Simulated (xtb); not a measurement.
**C3H2ClF (SMILES FC1(Cl)C=C1) at GFN2-xTB**

Wanted: an optimisation with harmonic vibrations of C3H2ClF. 

The calculation is run with xtb 6.7.1.

9 further runs of the same task are left out: 9 set aside as unsound or not needed.

### Step 1. Starting point

C3H2ClF: 7 atoms, total charge 0, spin state singlet. As SMILES, `FC1(Cl)C=C1`. The shape is that of a GFN2-xTB optimisation. The run starts from this shape.

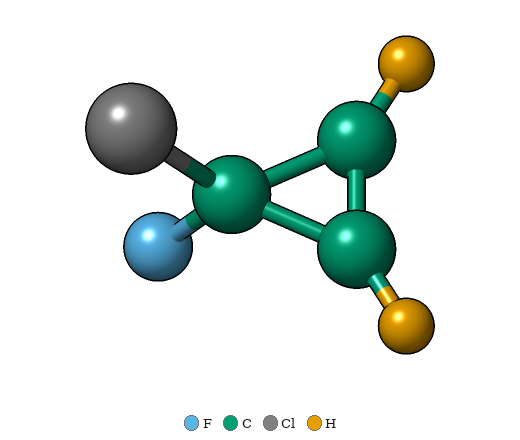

The structure, seen from a chosen angle (fluorine blue, carbon teal, chlorine grey, hydrogen amber).

### Step 2. An optimisation with harmonic vibrations at GFN2-xTB

Contents of mol.xyz:

```xyz
7

F     -0.39778    -1.78263     0.12283
C      0.19140    -0.55621     0.25487
Cl     1.62595    -0.71906     1.27493
C     -0.62956     0.66408     0.23048
C      0.10143     0.42768    -0.83511
H     -1.32668     1.26720     0.75871
H      0.43524     0.69894    -1.80671
```

Launch:

```bash
$ xtb mol.xyz --ohess vtight > out.txt 2> xtb.err
```

The program printed:

```text
* xtb version 6.7.1
[...]
          :  # basis functions                  28          :
[...]
          :  # electrons                        28          :
[...]
          :  Hamiltonian                  GFN2-xTB          :
[...]
          :  net charge                          0          :
          :  unpaired electrons                  0          :
[...]
   *** convergence criteria satisfied after 12 iterations ***
[...]
   *** GEOMETRY OPTIMIZATION CONVERGED AFTER 4 ITERATIONS ***
[...]
   *** convergence criteria satisfied after 3 iterations ***
[...]
         ::                     SUMMARY                     ::
         :::::::::::::::::::::::::::::::::::::::::::::::::::::
         :: total energy             -16.623241455742 Eh    ::
         :: gradient norm              0.000062275531 Eh/a0 ::
         :: HOMO-LUMO gap              4.065418211391 eV    ::
         ::.................................................::
         :: SCC energy               -16.771568484478 Eh    ::
         :: -> isotropic ES            0.021264634337 Eh    ::
         :: -> anisotropic ES         -0.003088215532 Eh    ::
         :: -> anisotropic XC          0.002984933632 Eh    ::
         :: -> dispersion             -0.003802661068 Eh    ::
         :: repulsion energy           0.148327028736 Eh    ::
         :: add. restraining           0.000000000000 Eh    ::
         :: total charge               0.000000000000 e     ::
         :::::::::::::::::::::::::::::::::::::::::::::::::::::
[...]
        14        2.0000           -0.4203842             -11.4392 (HOMO)
        15                         -0.2709826              -7.3738 (LUMO)
[...]
     #   Z          covCN         q      C6AA      α(0)
     1   9 F        0.809    -0.228    11.522     4.010
     2   6 C        3.628     0.261    16.948     5.929
     3  17 Cl       0.929    -0.182   104.864    15.666
     4   6 C        2.894    -0.028    28.696     8.783
     5   6 C        2.894    -0.028    28.696     8.783
     6   1 H        0.927     0.102     1.765     2.078
     7   1 H        0.927     0.102     1.765     2.078
[...]
     #   Z sym  total        # sym  WBO       # sym  WBO       # sym  WBO
 ---------------------------------------------------------------------------
     1   9 F    1.056 --     2 C    0.929
     2   6 C    3.826 --     4 C    0.978     5 C    0.978     1 F    0.929
                             3 Cl   0.913
     3  17 Cl   1.044 --     2 C    0.913
     4   6 C    3.932 --     5 C    1.901     2 C    0.978     6 H    0.959
     5   6 C    3.932 --     4 C    1.901     2 C    0.978     7 H    0.959
     6   1 H    0.990 --     4 C    0.959
     7   1 H    0.990 --     5 C    0.959
 ---------------------------------------------------------------------------
[...]
molecular dipole:
                 x           y           z       tot (Debye)
 q only:       -0.438       1.061      -0.536
   full:       -0.312       1.075      -0.452       3.068
molecular quadrupole (traceless):
[...]
 projected vibrational frequencies (cm⁻¹)
eigval :       -0.00    -0.00    -0.00     0.00     0.00     0.00
eigval :      303.60   328.07   370.15   448.51   580.70   724.72
eigval :      752.38   884.01   910.31   932.49  1000.56  1269.49
eigval :     1734.25  3224.05  3247.95
 reduced masses (amu)
   1: 23.73   2: 23.04   3: 14.13   4: 21.64   5: 30.40   6: 14.40   7: 18.67   8: 11.11
   9: 22.84  10: 11.53  11: 17.89  12:  4.92  13:  5.28  14:  5.18  15:  5.02  16: 10.27
  17: 10.29  18: 12.11  19: 10.87  20:  1.85  21:  2.31
[...]
         ::                  THERMODYNAMIC                  ::
         :::::::::::::::::::::::::::::::::::::::::::::::::::::
         :: total free energy         -16.613394276180 Eh   ::
         ::.................................................::
         :: total energy              -16.623241455892 Eh   ::
         :: zero point energy           0.038071017503 Eh   ::
         :: G(RRHO) w/o ZPVE           -0.028223837791 Eh   ::
         :: G(RRHO) contrib.            0.009847179712 Eh   ::
         :::::::::::::::::::::::::::::::::::::::::::::::::::::
[...]
          | TOTAL ENERGY              -16.623241455892 Eh   |
          | TOTAL ENTHALPY            -16.579411413045 Eh   |
          | TOTAL FREE ENERGY         -16.613394276180 Eh   |
          | GRADIENT NORM               0.000060879801 Eh/α |
[...]
```

Standard error:

```text
normal termination of xtb
```

It also wrote vibspectrum:

```text
$vibrational spectrum
#  mode     symmetry     wave number   IR intensity    selection rules
#                         cm**(-1)      (km*mol⁻¹)        IR
     1                      -0.00         0.00000          -
     2                      -0.00         0.00000          -
     3                      -0.00         0.00000          -
     4                       0.00         0.00000          -
     5                       0.00         0.00000          -
     6                       0.00         0.00000          -
     7        a            303.60         1.39089         YES
     8        a            328.07         0.00461         NO
     9        a            370.15        16.73764         YES
    10        a            448.51         3.24656         YES
    11        a            580.70        11.33261         YES
    12        a            724.72         0.20690         YES
    13        a            752.38        21.16937         YES
    14        a            884.01         3.50543         YES
    15        a            910.31        70.25477         YES
    16        a            932.49       126.48582         YES
    17        a           1000.56         8.49607         YES
    18        a           1269.49        90.89730         YES
    19        a           1734.25        11.09954         YES
    20        a           3224.05         3.63546         YES
    21        a           3247.95         0.53448         YES
$end
```

It also wrote xtbopt.xyz:

```text
7
 energy: -16.623241455742 gnorm: 0.000062275531 xtb: 6.7.1
F           -0.39897418023128       -1.78153909091599        0.12096339750086
C            0.19184246127110       -0.55578462792564        0.25491745332397
Cl           1.62583056245751       -0.72032458791699        1.27586475935595
C           -0.62849037220607        0.66467866629884        0.23120258404549
C            0.10301039363387        0.42850749748856       -0.83427423484808
H           -1.32735288707481        1.26655108093243        0.75845931650898
H            0.43413402214968        0.69791106203879       -1.80713327588716
```

Run time: 0.26 s. Hardware: 1 thread of Intel Xeon Platinum 8488C (Sapphire Rapids), shared host.

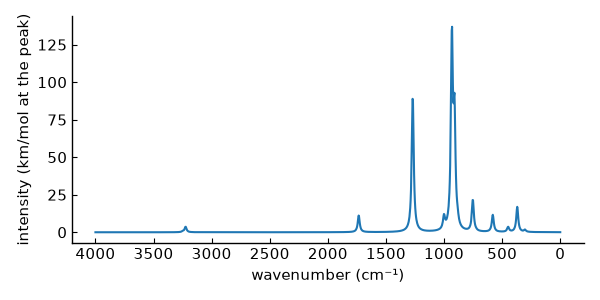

Harmonic infrared spectrum, unscaled, lines broadened by 10 cm⁻¹.

### Step 3. What came out

Level: GFN2-xTB.

| quantity | value |
| --- | --- |
| total energy at the end | -16.62324 Eh |
| dipole moment | 3.07 D |
| HOMO energy | -11.44 eV |
| LUMO energy | -7.37 eV |
| HOMO–LUMO gap | 4.07 eV |
| dispersion energy | -9.98 kJ/mol |
| mean polarisability (D4 model) | 47.3 bohr³ |
| lowest harmonic wavenumber | 304 cm⁻¹ |
| highest harmonic wavenumber | 3248 cm⁻¹ |
| zero-point energy | 100.0 kJ/mol |

At the final geometry: Bond lengths: F1–C2 1.367 Å, C2–Cl3 1.768 Å, C2–C4 1.471 Å, C2–C5 1.471 Å, C4–C5 1.314 Å, C4–H6 1.062 Å, C5–H7 1.062 Å. Some angles: F1–C2–Cl3 108.9°, F1–C2–C4 120.1°, F1–C2–C5 120.1°, Cl3–C2–C4 122.6°, Cl3–C2–C5 122.6°, C4–C2–C5 53.1°, C2–C4–C5 63.5°, C2–C5–C4 63.5°, C2–C4–H6 146.0°, C5–C4–H6 150.5°. All 15 modes are real, so the shape is a minimum at this level.
